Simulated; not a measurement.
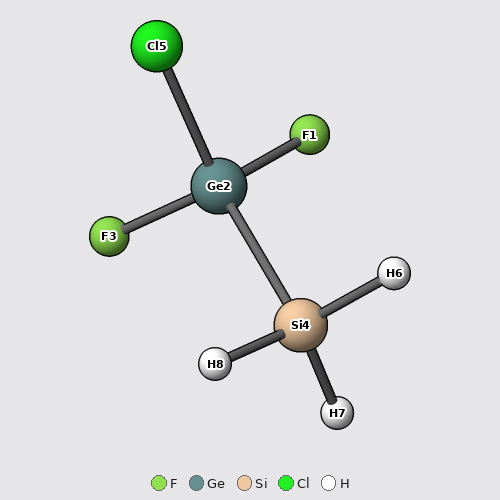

The system is ClF₂GeH₃Si (SMILES [F][Ge]([F])([SiH3])[Cl]) with the probe H2O; the picture shows it without the atoms that are moved over the map. The probe is moved over a plane parallel to the molecule's main plane, 3.89 Å above it. Coordinates scanned: (1) x of the probe's H atom; (2) y of the probe's H atom. Nothing is relaxed (molecule and probe rigid, the probe upright with H nearest the plane). Grid: 13 × 9 points. Points are written as (first, second). All energies are given in kJ/mol relative to the lowest grid point. All numbers below come from an electronic-structure code, RKS PBE-D4/def2-SVPD.

Range: x of the probe's H atom from −4.68 to 4.68 Å; y of the probe's H atom from −3.12 to 3.12 Å.

Question: What will the energy surface look like?

Answer: The lowest grid point is at (−0.78 Å, −1.56 Å). The bottom of the well lies between grid points, at about (−0.64 Å, −1.16 Å), about 0.42 kJ/mol lower on the interpolated surface. The highest grid point, (3.90 Å, −0.78 Å), lies 10.7 kJ/mol above the lowest. Fitted over the points near the minimum, the curvatures are about 0.043 and 0.055 eV/Å² along the soft and the stiff direction.

```
y of the probe's H atom ↓, x of the probe's H atom →  −4.68  −3.90  −3.12  −2.34  −1.56  −0.78  0.00  0.78  1.56  2.34  3.12  3.90  4.68
                                                3.12    9.0    8.8    8.7    8.6    8.7    9.2   9.9  10.3  10.4  10.3  10.3  10.4  10.4
                                                2.34    8.6    8.3    7.9    7.6    7.8    8.5   9.5  10.2  10.3  10.1  10.0  10.3  10.4
                                                1.56    8.2    7.7    7.1    6.7    6.8    7.6   8.9   9.9  10.2  10.0  10.1  10.3  10.5
                                                0.78    7.8    7.2    6.4    5.6    5.3    5.9   7.3   8.9   9.9  10.3  10.4  10.5  10.6
                                                0.00    7.5    6.7    5.7    4.3    3.1    2.8   4.1   6.7   9.0  10.2  10.6  10.6  10.6
                                               −0.78    7.4    6.5    5.2    3.3    1.3    0.0   1.0   4.3   7.9  10.0  10.6  10.7  10.6
                                               −1.56    7.4    6.6    5.3    3.4    1.3    0.0   0.9   4.1   7.6   9.7  10.5  10.6  10.6
                                               −2.34    7.7    6.9    5.9    4.6    3.1    2.4   3.3   5.6   8.1   9.7  10.3  10.5  10.5
                                               −3.12    8.0    7.5    6.9    6.2    5.5    5.3   6.1   7.5   8.9   9.9  10.3  10.5  10.4
```

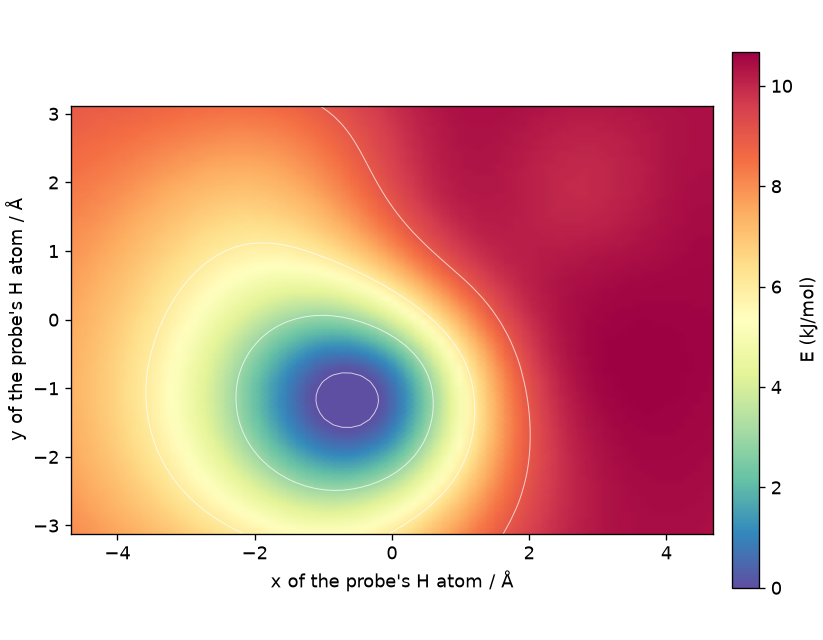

Drawn: a smooth colour map with a few white contour lines. Between grid points the surface is interpolated.

Time for the 117 points that were run: 29 min on 1 thread of Arm Neoverse V2, on a shared host.
